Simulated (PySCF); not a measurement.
# C6O6W (W(CO)6): what the fields show

```yaml
atoms:
  - { symbol: W, position_ang: [0.0029, -0.0042, 0.0018] }
  - { symbol: C, position_ang: [-0.0161, -0.0150, 2.0741] }
  - { symbol: O, position_ang: [-0.0304, -0.0209, 3.2159] }
  - { symbol: C, position_ang: [0.0196, 0.0075, -2.0703] }
  - { symbol: O, position_ang: [0.0295, 0.0152, -3.2121] }
  - { symbol: C, position_ang: [2.0754, 0.0020, 0.0203] }
  - { symbol: O, position_ang: [3.2172, 0.0053, 0.0312] }
  - { symbol: C, position_ang: [-2.0692, -0.0097, -0.0178] }
  - { symbol: O, position_ang: [-3.2110, -0.0139, -0.0311] }
  - { symbol: C, position_ang: [0.0024, 2.0678, 0.0120] }
  - { symbol: O, position_ang: [-0.0001, 3.2096, 0.0177] }
  - { symbol: C, position_ang: [0.0043, -2.0770, -0.0077] }
  - { symbol: O, position_ang: [0.0061, -3.2187, -0.0118] }
```

Geometry: PBE0-D3(BJ)/def2-SVP.

The calculation used PySCF, PBE0/pcJ-1 W:dyall-v2z, SCF density, gas phase, non-relativistic.

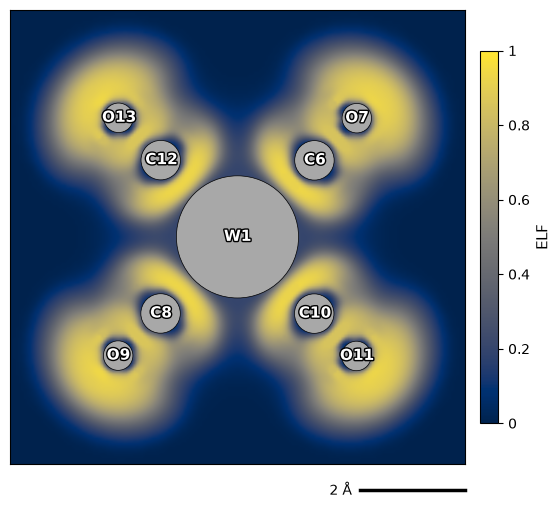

Figure 1. ELF on the plane of atoms C8, W1 and C10. Grey discs cover the atomic cores.

> Interpret the plot.

- Atoms in the plane: W, C and O.
- C–O (1.14 Å): the ELF peaks at about 0.85 between the atoms; a multiple bond.
- C–W (2.07 Å): the ELF peaks at about 0.90 in the valence shell of C, 0.5 Å from its nucleus, and is about 0.15 at the midpoint.
- The ELF also peaks beside O9, O11, O13 and O7, away from the bonds: lone-pair regions.

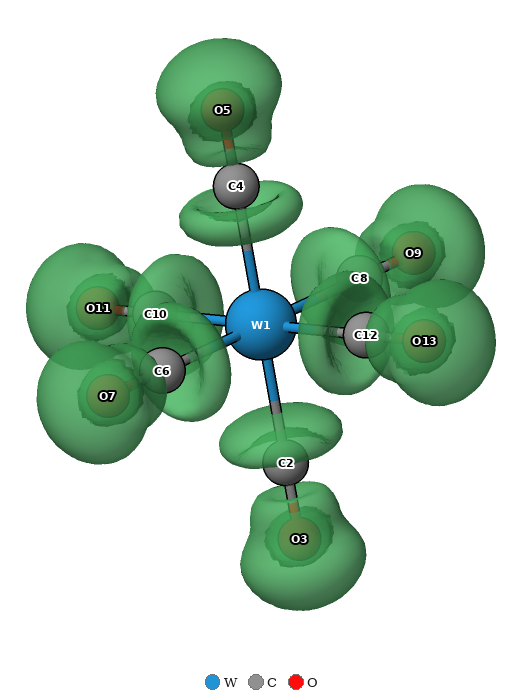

Figure 2. Isosurface of the electron localisation function at 0.75 (green), seen across its widest extent. Only the valence region is drawn (cores and ρ < 0.01 e/Å³ removed).

> Where are the electrons localised?

The ELF exceeds this value in six lobes of the valence shell of C pointing towards W (polar bonds) and six regions on O in which the atom's valence shell and bonds are merged.

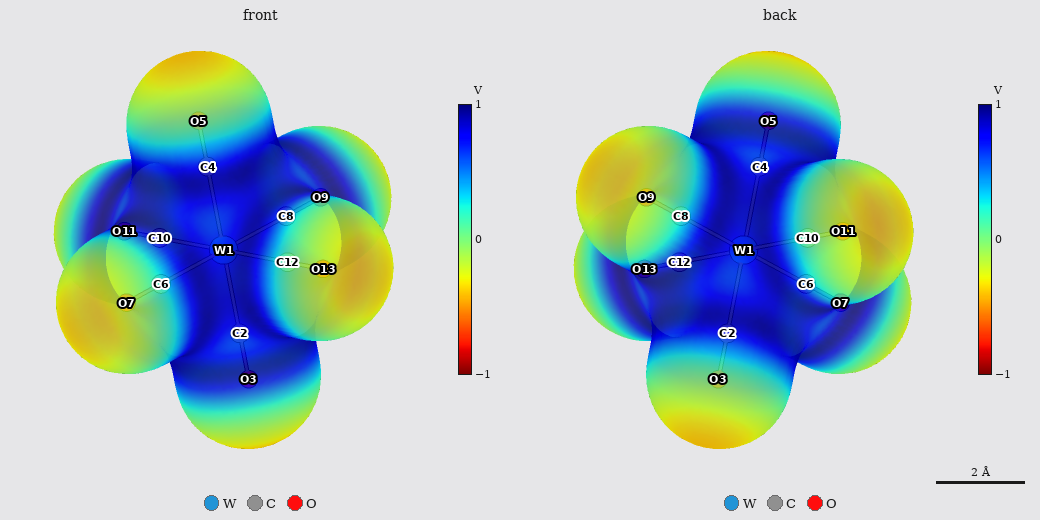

Figure 3. The molecular electrostatic potential painted on the density surface at 0.002 e/bohr³, seen from the front and from behind; red is negative and blue positive.

> Describe the electrostatic potential map.

The most negative region (about −0.4 V) lies over the O atoms, the most positive (about +1.0 V) over the C atoms.

> How polar is the molecule by this calculation?

Its dipole moment is zero.

The PBE0/pcJ-1 W:dyall-v2z NMR shielding run behind this (13 atoms in its input) took 11 min of wall time on 2 threads of Arm Neoverse V2, with a peak memory of 3.4 GiB. The host was shared with other jobs, which can slow a run.
